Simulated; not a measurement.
# Simulated STM of Rh(110)-(2x1)-Pb surface alloy

Wanted: filled- and empty-state images of Rh(110)-(2x1)-Pb surface alloy.

Main program and level: unnamed code; plane-wave DFT, PBE, built-in PAW, in the first sound run; inputs show where later runs differ.

**1. The starting structure**

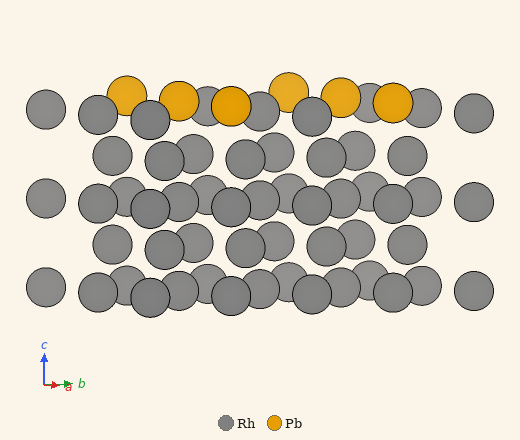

The starting structure, seen from the side, with the c axis up (rhodium grey, lead orange). 2×2×1 cells are drawn. Some periodic images of atoms are drawn too.

The cell holds 10 atoms: 9 Rh and 1 Pb. Its edges and angles: a = 3.800 Å, b = 5.374 Å, c = 22.738 Å, α = 90.0°, β = 90.0°, γ = 90.0°. Vacuum lies along c.

**2. Relaxing the slab**

The structure is relaxed first, because levels and dipoles at a surface follow the positions of the outer atoms.

Input file input.yaml:

```yaml
crystal:
  lattice:
    - [3.8, 0.0, 0.0]
    - [0.0, 5.374011537, 0.0]
    - [0.0, 0.0, 22.738011537]
  atoms:
    - { symbol: Rh, position: [0.0, 0.0, 0.3738233656] }
    - { symbol: Rh, position: [0.0, 0.5, 0.3738233656] }
    - { symbol: Rh, position: [0.5, 0.25, 0.4329095738] }
    - { symbol: Rh, position: [0.5, 0.75, 0.4329095738] }
    - { symbol: Rh, position: [0.0, 0.0, 0.4919957821] }
    - { symbol: Rh, position: [0.0, 0.5, 0.4919957821] }
    - { symbol: Rh, position: [0.5, 0.25, 0.5510819903] }
    - { symbol: Rh, position: [0.5, 0.75, 0.5510819903] }
    - { symbol: Rh, position: [0.0, 0.0, 0.6101681985] }
    - { symbol: Pb, position: [0.0, 0.5, 0.6261766344] }
kpoints:
  mp_grid: { grid: [7, 5, 1] }
hamiltonian:
  xc: pbe
scf:
  occupations: { method: fermi_dirac, width: 0.1 }
  convergence: { dr2_threshold: 1.0e-08 }
efield:
  axis: 3
  dipole_correction: true
  ramp_position: 0.97
  ramp_width: 0.06
relax:
  f_tol: 0.015
  max_steps: 90
  constraints: [{ sites: [0, 1, 2, 3] }]
output:
  write_potential: true
  write_density: true
  volumetric_format: npy
```

Run with:

```
$ dft run input.yaml --threads 4 --pin off --max-ram 6144MiB --backend cpu --events-out ev --progress --plain --runs-dir out
```

Numbers of over 12 decimals in the logs are rounded to 6 here.

The log of the run:

```text
Engine: dft, aarch64-unknown-linux-gnu
Pseudopotentials: kind: paw
Pseudopotential: Rh, paw, valence charge 17, recommended cutoff 420 eV (normal), Rh.paw
Pseudopotential: Pb, paw, valence charge 14, recommended cutoff 420 eV (normal), Pb.paw
Functional definition: PBE
  parameter kappa = 0.804
  parameter beta = 0.066725
  exchange = pbe_x(kappa = kappa, mu = beta*pi^2/3)
  correlation = pbe_c(beta = beta)
Crystal: 10 atoms, lattice volume = 464.338 Å³
Basis set: ecut = 420 eV, 9031 PW (Γ), exchange–correlation on 54×72×320 points (8 copies of the dense FFT grid, shifted against one another)
Bands: 101, of which v1, the nominal top of the filled ones, is band 84 counted from 1 (83 counted from 0)
Symmetry: 4 space group operations
Space group: Pmm2 (ITA 25), of the structure as read, at distance tolerance 7.7e-5 Å
k-points: 12 of 35
Non-local potential: Rh, projectors of the file, l = 0: 3, l = 1: 2, l = 2: 2, l = 3: 1
Non-local potential: Pb, projectors of the file, l = 0: 2, l = 1: 2, l = 2: 2, l = 3: 2
PAW form: soft (Blöchl's): semilocal exchange-correlation on the pseudo side does not see the compensation charge
PAW one-centre angular grid: Rh, 590 points (default); XC on 64 Gauss nodes
PAW one-centre angular grid: Pb, 590 points (default); XC on 64 Gauss nodes
Initial density: superposition of atomic densities (neutral atoms: chi_scale 0, normalization atom), corrected by the library's trained network
Initial wavefunctions: pseudopotential atomic-orbital guess
Functional: x = pbe(κ = 0.804, μ = 0.219515), c = pbe(β = 0.066725)
SCF iter   1: F=—  HF=-69528.078341 eV  |F-HF|=—  |Δ(HF+E_count)|=         —  Δρ=9.19e-3  dr2=2.62e0  ethr=1.77e-3  p=0.083 e·Å  D=3.23e-2 V/Å  ΔV_dip=-0.74 eV  dr2_dipole=8.38e-1  V_vac-E_F(+/−)=3.74/4.48 eV  ⟨swp⟩=8.6  Hψ=5595  notcnv=0  defer=11
efield: sawtooth ramp at fractional position 0.9700 (set: `efield.ramp_position`, or a place that a band, a saddle search or an elastic batch's reference lends), width 0.0600; the density the first Hamiltonian is built on has a dipole p = 0.083 e·Å; the dipole correction subtracts the counter field D = 3.23e-2 V/Å, which shifts the + side's vacuum level by -0.74 eV against the − side's; the planar-averaged density in the ramp window peaks in size at 1.9e-5 e/Å³
preconditioner: auto → LDOS  [metal: Δε(μ)=0.009 eV  Ē_g=6.750 eV  σ=0.100 eV  W_gap=0.02  n_scr=96 (ndim 8)  ℏωp=16.8 eV  f_vac=0.613  D(μ)=18.50/eV (n_scr^D=152)  β→1.0]
SCF iter   2: F=—  HF=-69528.027709 eV  |F-HF|=—  |Δ(HF+E_count)|=   5.06e-2  Δρ=3.79e-3  dr2=6.04e-2  ethr=1.57e-3  p=0.051 e·Å  D=1.99e-2 V/Å  ΔV_dip=-0.45 eV  dr2_dipole=1.83e-3  V_vac-E_F(+/−)=4.19/4.64 eV  ⟨swp⟩=2.1  Hψ=1480  notcnv=0  defer=28
SCF iter   3: F=—  HF=-69528.032081 eV  |F-HF|=—  |Δ(HF+E_count)|=   4.37e-3  Δρ=2.54e-3  dr2=3.75e-2  ethr=3.62e-5  p=0.055 e·Å  D=2.13e-2 V/Å  ΔV_dip=-0.48 eV  dr2_dipole=3.32e-3  V_vac-E_F(+/−)=4.16/4.64 eV  ⟨swp⟩=3.0  Hψ=2883  notcnv=0  defer=28
SCF iter   4: F=—  HF=-69528.026124 eV  |F-HF|=—  |Δ(HF+E_count)|=   5.96e-3  Δρ=4.61e-4  dr2=1.28e-3  ethr=2.24e-5  p=0.053 e·Å  D=2.06e-2 V/Å  ΔV_dip=-0.47 eV  dr2_dipole=3.55e-5  V_vac-E_F(+/−)=4.19/4.66 eV  ⟨swp⟩=2.0  Hψ=1777  notcnv=0  defer=28
SCF iter   5: F=—  HF=-69528.026436 eV  |F-HF|=—  |Δ(HF+E_count)|=   3.12e-4  Δρ=1.81e-4  dr2=2.73e-4  ethr=7.65e-7  p=0.053 e·Å  D=2.06e-2 V/Å  ΔV_dip=-0.47 eV  dr2_dipole=1.59e-6  V_vac-E_F(+/−)=4.19/4.66 eV  ⟨swp⟩=2.2  Hψ=1851  notcnv=0  defer=28
SCF iter   6: F=—  HF=-69528.026524 eV  |F-HF|=—  |Δ(HF+E_count)|=   8.81e-5  Δρ=6.63e-5  dr2=3.84e-5  ethr=1.63e-7  p=0.053 e·Å  D=2.07e-2 V/Å  ΔV_dip=-0.47 eV  dr2_dipole=7.30e-8  V_vac-E_F(+/−)=4.19/4.66 eV  ⟨swp⟩=1.9  Hψ=1806  notcnv=0  defer=28
SCF iter   7: F=—  HF=-69528.026309 eV  |F-HF|=—  |Δ(HF+E_count)|=   2.15e-4  Δρ=2.43e-5  dr2=4.15e-6  ethr=2.30e-8  p=0.053 e·Å  D=2.07e-2 V/Å  ΔV_dip=-0.47 eV  dr2_dipole=7.68e-8  V_vac-E_F(+/−)=4.20/4.67 eV  ⟨swp⟩=1.8  Hψ=1333  notcnv=0  defer=28
SCF iter   8: F=—  HF=-69528.025798 eV  |F-HF|=—  |Δ(HF+E_count)|=   5.11e-4  Δρ=9.96e-6  dr2=8.71e-7  ethr=2.49e-9  p=0.053 e·Å  D=2.07e-2 V/Å  ΔV_dip=-0.47 eV  dr2_dipole=1.58e-8  V_vac-E_F(+/−)=4.20/4.67 eV  ⟨swp⟩=2.2  Hψ=1570  notcnv=0  defer=28
SCF iter   9: F=—  HF=-69528.025800 eV  |F-HF|=—  |Δ(HF+E_count)|=   2.34e-6  Δρ=3.67e-6  dr2=1.40e-7  ethr=5.22e-10  p=0.053 e·Å  D=2.08e-2 V/Å  ΔV_dip=-0.47 eV  dr2_dipole=1.32e-8  V_vac-E_F(+/−)=4.20/4.67 eV  ⟨swp⟩=2.0  Hψ=1666  notcnv=0  defer=28
SCF iter  10: F=—  HF=-69528.025800 eV  |F-HF|=—  |Δ(HF+E_count)|=   8.92e-8  Δρ=1.27e-6  dr2=1.22e-8  ethr=8.37e-11  p=0.053 e·Å  D=2.08e-2 V/Å  ΔV_dip=-0.47 eV  dr2_dipole=1.13e-10  V_vac-E_F(+/−)=4.20/4.67 eV  ⟨swp⟩=2.0  Hψ=1708  notcnv=0  defer=28
SCF iter  11: F=-69528.025800 eV  HF=-69528.025800 eV  |F-HF|=1.16e-8  |Δ(HF+E_count)|=   5.59e-8  Δρ=5.52e-7  dr2=3.25e-9  ethr=5.99e-12  p=0.053 e·Å  D=2.08e-2 V/Å  ΔV_dip=-0.47 eV  dr2_dipole=1.07e-10  V_vac-E_F(+/−)=4.20/4.67 eV  ⟨swp⟩=9.3  Hψ=8190  notcnv=0
SCF 1 converged in 11 iterations: F = -69528.025800 eV  dr2 = 3.25e-9
  greatest PAW one-centre occupation: 1.000 electrons in one spin orbital (limit 2), on the Rh atom at site 4 (counted from 0), in its partial waves of l = 0
relax step   1: F+E_penalty+E_count = -69528.02580005 eV  Δ(F+E_penalty+E_count) = +0.000e0 eV  max|allowed force component| = 5.396e-1 eV/Å  Δτ_max = 0.0000 Å  (11 SCF iters, accepted)
Initial density: handed on by an earlier stage of this run
Initial wavefunctions: those handed on with the density
iter 1 solved again at ethr=1.18e-4 eV; its pass at ethr=3.10e-3 eV (dr2=1.97e-1 eV) is discarded
SCF iter   1: F=—  HF=-69528.083470 eV  |F-HF|=—  |Δ(HF+E_count)|=         —  Δρ=4.38e-3  dr2=1.90e-1  ethr=1.18e-4  p=0.053 e·Å  D=2.08e-2 V/Å  ΔV_dip=-0.47 eV  dr2_dipole=4.01e-2  V_vac-E_F(+/−)=4.17/4.65 eV  ⟨swp⟩=1.5  Hψ=4892  notcnv=0  defer=24
efield: sawtooth ramp at fractional position 0.9700 (set: `efield.ramp_position`, or a place that a band, a saddle search or an elastic batch's reference lends), width 0.0600; the density the first Hamiltonian is built on has a dipole p = 0.053 e·Å; the dipole correction subtracts the counter field D = 2.08e-2 V/Å, which shifts the + side's vacuum level by -0.47 eV against the − side's; the planar-averaged density in the ramp window peaks in size at 3.9e-6 e/Å³
preconditioner: auto → LDOS  [metal: Δε(μ)=0.023 eV  Ē_g=6.703 eV  σ=0.100 eV  W_gap=0.06  n_scr=96 (ndim 8)  ℏωp=16.8 eV  f_vac=0.608  D(μ)=18.89/eV (n_scr^D=152)  β→1.0]
[...]
SCF iter   6: F=—  HF=-69528.084906 eV  |F-HF|=—  |Δ(HF+E_count)|=   5.09e-4  Δρ=1.15e-5  dr2=1.02e-6  ethr=3.75e-9  p=0.060 e·Å  D=2.33e-2 V/Å  ΔV_dip=-0.53 eV  dr2_dipole=5.17e-9  V_vac-E_F(+/−)=4.11/4.64 eV  ⟨swp⟩=2.0  Hψ=1707  notcnv=0  defer=30
SCF iter   7: F=—  HF=-69528.084907 eV  |F-HF|=—  |Δ(HF+E_count)|=   1.20e-6  Δρ=4.15e-6  dr2=1.88e-7  ethr=6.13e-10  p=0.060 e·Å  D=2.33e-2 V/Å  ΔV_dip=-0.53 eV  dr2_dipole=1.80e-8  V_vac-E_F(+/−)=4.11/4.64 eV  ⟨swp⟩=2.1  Hψ=1721  notcnv=0  defer=30
SCF iter   8: F=—  HF=-69528.084907 eV  |F-HF|=—  |Δ(HF+E_count)|=   2.17e-7  Δρ=1.36e-6  dr2=1.43e-8  ethr=1.13e-10  p=0.060 e·Å  D=2.33e-2 V/Å  ΔV_dip=-0.53 eV  dr2_dipole=6.65e-10  V_vac-E_F(+/−)=4.11/4.64 eV  ⟨swp⟩=1.5  Hψ=1304  notcnv=0  defer=30
SCF iter   9: F=-69528.084908 eV  HF=-69528.084907 eV  |F-HF|=8.11e-9  |Δ(HF+E_count)|=   6.27e-8  Δρ=3.68e-7  dr2=6.95e-10  ethr=5.99e-12  p=0.060 e·Å  D=2.33e-2 V/Å  ΔV_dip=-0.53 eV  dr2_dipole=2.02e-11  V_vac-E_F(+/−)=4.11/4.64 eV  ⟨swp⟩=9.3  Hψ=8249  notcnv=0
SCF 3 converged in 9 iterations: F = -69528.084908 eV  dr2 = 6.95e-10
relax step   3: F+E_penalty+E_count = -69528.08490750 eV  Δ(F+E_penalty+E_count) = -8.097e-3 eV  max|allowed force component| = 3.789e-2 eV/Å  Δτ_max = 0.0460 Å  (9 SCF iters, accepted)
SCF iter   1: F=—  HF=-69528.085992 eV  |F-HF|=—  |Δ(HF+E_count)|=         —  Δρ=3.26e-4  dr2=1.82e-3  ethr=3.57e-6  p=0.060 e·Å  D=2.33e-2 V/Å  ΔV_dip=-0.53 eV  dr2_dipole=5.29e-4  V_vac-E_F(+/−)=4.11/4.64 eV  ⟨swp⟩=2.4  Hψ=2238  notcnv=0  defer=27
efield: sawtooth ramp at fractional position 0.9700 (set: `efield.ramp_position`, or a place that a band, a saddle search or an elastic batch's reference lends), width 0.0600; the density the first Hamiltonian is built on has a dipole p = 0.060 e·Å; the dipole correction subtracts the counter field D = 2.33e-2 V/Å, which shifts the + side's vacuum level by -0.53 eV against the − side's; the planar-averaged density in the ramp window peaks in size at 4.4e-6 e/Å³
preconditioner: auto → LDOS  [metal: Δε(μ)=0.017 eV  Ē_g=6.729 eV  σ=0.100 eV  W_gap=0.04  n_scr=96 (ndim 8)  ℏωp=16.8 eV  f_vac=0.610  D(μ)=18.83/eV (n_scr^D=152)  β→1.0]
SCF iter   2: F=—  HF=-69528.085948 eV  |F-HF|=—  |Δ(HF+E_count)|=   4.46e-5  Δρ=1.17e-4  dr2=1.27e-4  ethr=1.09e-6  p=0.059 e·Å  D=2.30e-2 V/Å  ΔV_dip=-0.52 eV  dr2_dipole=2.01e-5  V_vac-E_F(+/−)=4.11/4.63 eV  ⟨swp⟩=1.2  Hψ=1407  notcnv=0  defer=27
SCF iter   3: F=—  HF=-69528.085956 eV  |F-HF|=—  |Δ(HF+E_count)|=   8.34e-6  Δρ=8.63e-5  dr2=4.33e-5  ethr=7.61e-8  p=0.059 e·Å  D=2.29e-2 V/Å  ΔV_dip=-0.52 eV  dr2_dipole=9.69e-8  V_vac-E_F(+/−)=4.11/4.63 eV  ⟨swp⟩=2.9  Hψ=2347  notcnv=0  defer=27
SCF iter   4: F=—  HF=-69528.085685 eV  |F-HF|=—  |Δ(HF+E_count)|=   2.71e-4  Δρ=1.90e-5  dr2=3.44e-6  ethr=2.59e-8  p=0.059 e·Å  D=2.29e-2 V/Å  ΔV_dip=-0.52 eV  dr2_dipole=2.10e-7  V_vac-E_F(+/−)=4.11/4.63 eV  ⟨swp⟩=2.1  Hψ=1761  notcnv=0  defer=27
SCF iter   5: F=—  HF=-69528.085189 eV  |F-HF|=—  |Δ(HF+E_count)|=   4.96e-4  Δρ=7.66e-6  dr2=5.13e-7  ethr=2.06e-9  p=0.059 e·Å  D=2.29e-2 V/Å  ΔV_dip=-0.52 eV  dr2_dipole=2.65e-8  V_vac-E_F(+/−)=4.11/4.63 eV  ⟨swp⟩=2.2  Hψ=1785  notcnv=0  defer=27
SCF iter   6: F=—  HF=-69528.085189 eV  |F-HF|=—  |Δ(HF+E_count)|=   4.80e-7  Δρ=2.95e-6  dr2=6.87e-8  ethr=3.07e-10  p=0.059 e·Å  D=2.29e-2 V/Å  ΔV_dip=-0.52 eV  dr2_dipole=1.21e-9  V_vac-E_F(+/−)=4.11/4.63 eV  ⟨swp⟩=1.7  Hψ=1554  notcnv=0  defer=27
SCF iter   7: F=-69528.085189 eV  HF=-69528.085189 eV  |F-HF|=8.91e-8  |Δ(HF+E_count)|=   1.30e-7  Δρ=1.05e-6  dr2=6.80e-9  ethr=5.99e-12  p=0.059 e·Å  D=2.29e-2 V/Å  ΔV_dip=-0.52 eV  dr2_dipole=2.35e-10  V_vac-E_F(+/−)=4.11/4.63 eV  ⟨swp⟩=9.5  Hψ=8378  notcnv=0
SCF 4 converged in 7 iterations: F = -69528.085189 eV  dr2 = 6.80e-9
relax step   4: F+E_penalty+E_count = -69528.08518939 eV  Δ(F+E_penalty+E_count) = -2.819e-4 eV  max|allowed force component| = 6.370e-3 eV/Å  Δτ_max = 0.0073 Å  (7 SCF iters, accepted)
NSCF: frozen V_eff on 12 k-points
the band table was solved once a step of the walk had ended and its energy, with any forces and stress, was formed, with the checks that follow a solve (6532 applications of the Hamiltonian). They found nothing against the state; the energy, forces and stress were not computed again (output.eigenvalues in the input reference)
WARN: The output density's exchange-correlation potential varies sharply where the density is thin. Do not read a vacuum level from v_tot or v_xc, or from such a field of the output density. On a cell that repeats whose density bears no net charge and no dipole along the vacuum's axis use v_es (v_loc + v_h of the components); under efield.dipole_correction with no amplitude use v_es + v_field, which holds any externa [...]
SCF converged after 7 iterations
Free energy (F): -69528.085189 eV
Harris-Foulkes:  -69528.085189 eV  (|F-HF|=8.91e-8)
Internal energy: -69527.480968 eV  (E = F + TS)
E sigma→0 (E₀):  -69527.783079 eV
Entropy (-TS):   -0.604221 eV (-60.422 meV/atom)
Fermi energy:    3.692592 eV
Dipole field:    D = 0.022929 V/Å  (p = 0.058837 e·Å, saw-weighted, corrected)
Work function:   Φ+ = 4.1119 eV   Φ− = 4.6333 eV
Levels:          The Fermi level and band energies are counted from a zero that moves with the ramp; work functions are not
--- Per-component energies (eV) ---
  E_band       = -3696.243627
  E_kinetic    = 5444.085024
  E_local      = -244706.444448  (includes V_loc(G=0)·N_el)
  E_nonlocal   = 3554.475801
  E_hartree    = 118712.692531
  E_xc         = -2208.726519
  E_vxc        = -2627.055462  (∫ρ·V_xc dr)
  E_paw        = -42695.815678  (= ΣΔE_a)
  E_vpaw       = -2787.408848  (= ΣTr[D̂ρ^β])
  E_aug_tail   = 0.007770  (compensation charges beyond the density's cutoff)
  E_efield     = 0.000675  (sawtooth field / dipole correction)
  E_vefield    = 0.719231  (∫n·V_field dr)
  E_ewald      = 92372.243876
  E_smearing   = -0.604221  (= −TS)
  E_closure    = 0.000000  (closes the sum)
  Σ components = -69528.085189   (vs F -69528.085189, Δ=0.00e0)
--- Forces (eV/Å), atoms counted from 1 ---
  atom   1  Rh     0.00000000     0.00000000     0.65824605
  atom   2  Rh    -0.00000000     0.00000000     0.67245712
  atom   3  Rh     0.00000000     0.12115837    -0.66357012
  atom   4  Rh     0.00000000    -0.12115837    -0.66357012
  atom   5  Rh     0.00000000     0.00000000    -0.00636989
  atom   6  Rh    -0.00000000     0.00000000     0.00121746
  atom   7  Rh     0.00000000    -0.00262851     0.00156720
  atom   8  Rh    -0.00000000     0.00262851     0.00156720
  atom   9  Rh     0.00000000    -0.00000000     0.00139955
  atom  10  Pb    -0.00000000     0.00000000    -0.00296748
  max |Σ_I F_I| component: 2.30e-5 eV/Å
--- Band table (eV; the first three rows and the last of 12) ---
  k-point 0: bands = [... 80 lower, 3.6968, 3.7059, 3.7113, 3.9269, 3.9631, 4.0840, 4.3390, 4.4758, ... 13 higher]
  k-point 1: bands = [... 80 lower, 3.5697, 3.7038, 3.7278, 3.8159, 3.9087, 4.1070, 4.1623, 4.3249, ... 13 higher]
  k-point 2: bands = [... 80 lower, 3.3314, 3.3579, 3.4950, 3.6346, 3.7071, 3.7800, 3.8742, 4.0272, ... 13 higher]
  k-point 11: bands = [... 80 lower, 3.0733, 3.2420, 3.3409, 3.5226, 3.5345, 3.6637, 3.8472, 3.9821, ... 13 higher]
--- Relaxed structure (4 steps of the walk, 4 accepted, 0 SCFs on fresh bases) ---
  F+E_penalty+E_count = -69528.08518939 eV   max|allowed force component| = 6.370e-3 eV/Å
  atoms:
    - { symbol: Rh, position: [0.0, 0.0, 0.3738233656] }
    - { symbol: Rh, position: [0.0, 0.500000, 0.3738233656] }
    - { symbol: Rh, position: [0.5, 0.250000, 0.4329095738] }
    - { symbol: Rh, position: [0.5, 0.750000, 0.4329095738] }
    - { symbol: Rh, position: [0, 0, 0.490627] }
    - { symbol: Rh, position: [0, 0.500000, 0.491736] }
    - { symbol: Rh, position: [0.5, 0.246921, 0.552543] }
    - { symbol: Rh, position: [0.5, 0.753079, 0.552543] }
    - { symbol: Rh, position: [0, 0, 0.609197] }
    - { symbol: Pb, position: [0, 0.500000, 0.632225] }
```

Elapsed: 56 s, on 4 threads of Arm Neoverse V2, shared host; peak memory 1.4 GiB.

The steps of the relaxation:

| step | energy less that of the first step (eV) | largest force component (eV/Å) |
| --- | --- | --- |
| 1 | 0.0000 | 0.5396 |
| 2 | -0.0510 | 0.2141 |
| 3 | -0.0591 | 0.0379 |
| 4 | -0.0594 | 0.0064 |

The run keeps the 4 symmetry operations that it works with, so distortions that break them were not tested.

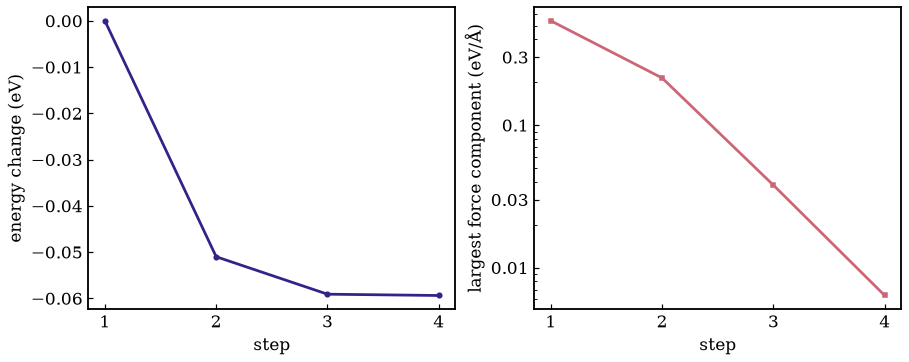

Energy and largest force along the relaxation.

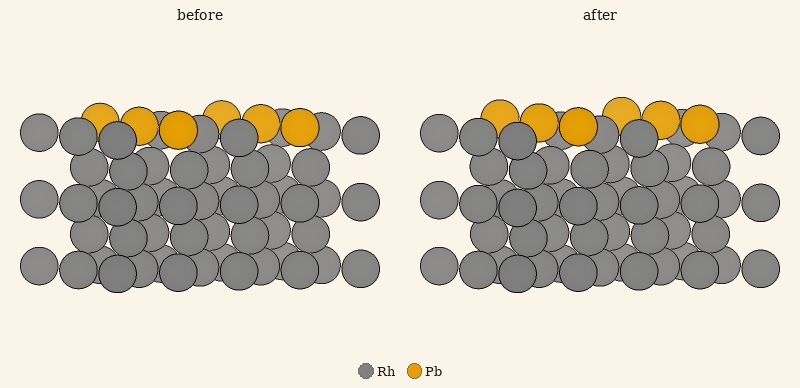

Before and after, at one scale.

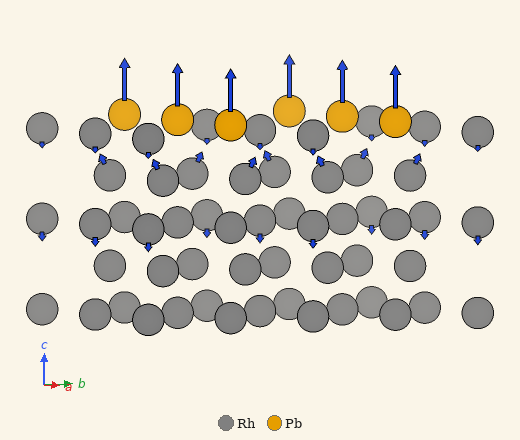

Displacements in the relaxation, exaggerated; the longest in the cell stands for 0.14 Å. 2×2×1 cells are drawn. Some periodic images of atoms are drawn too.

The atoms that moved most (Å):

| atom | dx | dy | dz | length |
| --- | --- | --- | --- | --- |
| Pb10 | 0.000 | 0.000 | 0.138 | 0.138 |
| Rh8 | 0.000 | 0.017 | 0.033 | 0.037 |
| Rh7 | 0.000 | -0.017 | 0.033 | 0.037 |
| Rh5 | 0.000 | 0.000 | -0.031 | 0.031 |
| Rh9 | 0.000 | 0.000 | -0.022 | 0.022 |
| Rh6 | 0.000 | 0.000 | -0.006 | 0.006 |

This step gave:

```
energy at zero smearing        : -69527.7831 eV
work function, upper face      : 4.112 eV
work function, lower face      : 4.633 eV
dipole along the normal        : 0.05884 e·Å
step between the vacuum levels : -0.5214 eV
```

The relaxation took 4 steps and lowered the energy by 0.059 eV; the largest force on the free atoms ends at 0.0064 eV/Å.

The work function of the upper face is 4.11 eV.

(Continued in part 2 of 3.)

[Logs are printed without paths, hosts, clocks, repeated set-up lines and the standing remarks that a program may print on its own settings, such as how far it seeks lower states.]

[Hosts, paths, dates, database ids (printed as entryN), source tags and the programs' standing remarks are cut or masked in the printed files.]
